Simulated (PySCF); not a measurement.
# Run report: CF₂O, property calculation

The run: property calculation of CF₂O. Method and program: M06-2X/def2-SVP, RKS (PySCF 2.14.0).

The geometry comes from this level: PBE0-D4/def2-TZVP.

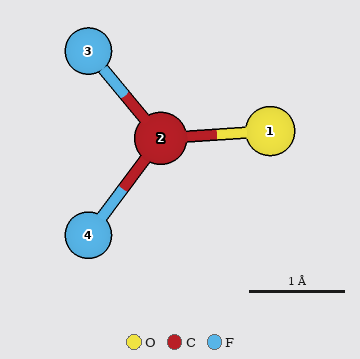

Figure 1. The structure as given in the input (ball-and-stick view, seen at a tilt; atoms are numbered from 1 in the order of the input).

**Input file (run.py)**
```python
import numpy
from pyscf import gto, scf, dft, lo

system = gto.M(
    atom='O -1.242660 -0.157400 0.153910; C -0.091830 -0.011630 0.011370; F 0.845490 -0.826670 0.424670; F 0.488990 0.995700 -0.589960',
    verbose=3,
    max_memory=1860,
    basis='def2-svp',
    charge=0,
)

myscf = dft.RKS(system, xc='m06-2x')
myscf.grids.level = 5
myscf.conv_tol = 1e-10
myscf.kernel()
if not myscf.converged:
    myscf = myscf.newton().run(myscf.mo_coeff, myscf.mo_occ)

e_tot = myscf.e_tot
print('E = %.10f Eh' % e_tot)
myscf.analyze()
quad = myscf.quad_moment()
occ = myscf.mo_coeff[:, myscf.mo_occ > 0]
iaos = lo.vec_lowdin(lo.iao.iao(system, occ), myscf.get_ovlp())
c = iaos.T @ myscf.get_ovlp() @ occ
pop_iao, q_iao = scf.hf.mulliken_pop(lo.iao.reference_mol(system), (c * myscf.mo_occ[myscf.mo_occ > 0]) @ c.T, numpy.eye(c.shape[0]), verbose=0)
print('IAO charges', numpy.round(q_iao, 4))
```

Run on 1 thread of Arm Neoverse V1, 24 GiB of memory available, shared host.

Launched with:
```bash
OMP_NUM_THREADS=1 python run.py
```

**What the program printed**
```
converged SCF energy = -312.67140513595
E = -312.6714051359 Eh
**** MO energy ****
MO #1   energy= -25.3247739639938  occ= 2
MO #2   energy= -25.3246849453656  occ= 2
MO #3   energy= -19.6863816859615  occ= 2
MO #4   energy= -10.8223632084926  occ= 2
MO #5   energy= -1.46936422196967  occ= 2
MO #6   energy= -1.38974782334974  occ= 2
MO #7   energy= -1.22872271772667  occ= 2
MO #8   energy= -0.792782711629791 occ= 2
MO #9   energy= -0.724258822885576 occ= 2
MO #10  energy= -0.682236844130021 occ= 2
MO #11  energy= -0.64945461768203  occ= 2
MO #12  energy= -0.579545711444501 occ= 2
MO #13  energy= -0.567068541411488 occ= 2
MO #14  energy= -0.559521810656687 occ= 2
MO #15  energy= -0.480707891149485 occ= 2
MO #16  energy= -0.443984446074622 occ= 2
MO #17  energy= 0.0355382913428897 occ= 0
MO #18  energy= 0.132830668273931  occ= 0
MO #19  energy= 0.310570283886464  occ= 0
MO #20  energy= 0.351361570638158  occ= 0
MO #21  energy= 0.416490465233212  occ= 0
MO #22  energy= 0.457714321301642  occ= 0
MO #23  energy= 0.482673945634978  occ= 0
MO #24  energy= 0.688849885116159  occ= 0
MO #25  energy= 0.919769522381753  occ= 0
MO #26  energy= 1.04445313645442   occ= 0
MO #27  energy= 1.07478057897931   occ= 0
MO #28  energy= 1.1313972820552    occ= 0
MO #29  energy= 1.18921201954291   occ= 0
MO #30  energy= 1.20868822870613   occ= 0
MO #31  energy= 1.25949987039732   occ= 0
MO #32  energy= 1.34978897914413   occ= 0
MO #33  energy= 1.41515286756515   occ= 0
MO #34  energy= 1.45133544685069   occ= 0
MO #35  energy= 1.59536893176381   occ= 0
MO #36  energy= 1.61785777949904   occ= 0
MO #37  energy= 1.71424142405516   occ= 0
MO #38  energy= 1.82807777545927   occ= 0
MO #39  energy= 1.86384237737675   occ= 0
MO #40  energy= 2.02668545097606   occ= 0
MO #41  energy= 2.20021949314641   occ= 0
MO #42  energy= 2.66763678722862   occ= 0
MO #43  energy= 2.70031091375233   occ= 0
MO #44  energy= 2.95805941050445   occ= 0
MO #45  energy= 3.00260609066903   occ= 0
MO #46  energy= 3.07121135968856   occ= 0
MO #47  energy= 3.09240485305024   occ= 0
MO #48  energy= 3.10085905349685   occ= 0
MO #49  energy= 3.11283208700684   occ= 0
MO #50  energy= 3.39061932786876   occ= 0
MO #51  energy= 3.40037579254131   occ= 0
MO #52  energy= 3.46402782802755   occ= 0
MO #53  energy= 3.48518337513095   occ= 0
MO #54  energy= 3.78272063181431   occ= 0
MO #55  energy= 3.86485897373203   occ= 0
MO #56  energy= 4.03529388298603   occ= 0
 ** Mulliken atomic charges  **
charge of    0O =     -0.35501
charge of    1C =      0.79950
charge of    2F =     -0.22224
charge of    3F =     -0.22225
Dipole moment(X, Y, Z, Debye):  1.01229,  0.12823, -0.12539
Traceless quadrupole moment (Debye*A):

IAO charges [-0.3828  0.8679 -0.2425 -0.2425]
```

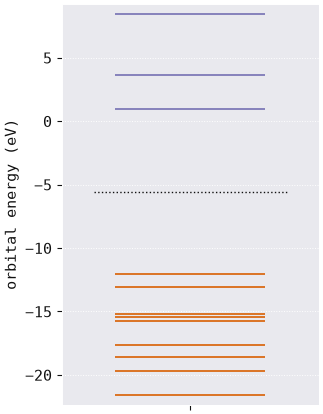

Figure 2. Orbital energies near the frontier; the dotted line parts filled from empty levels, and levels within 0.02 eV of each other stand side by side. Highest filled −12.08 eV, lowest empty 0.97 eV, 13.05 eV apart.

**Summary**

```csv
quantity,value
outcome,converged
total energy,−312.671405 hartree
basis functions,56
HOMO,−12.08 eV
LUMO,0.97 eV
dipole moment,1.03 D
wall time,12 s
peak memory,0.31 GiB
```
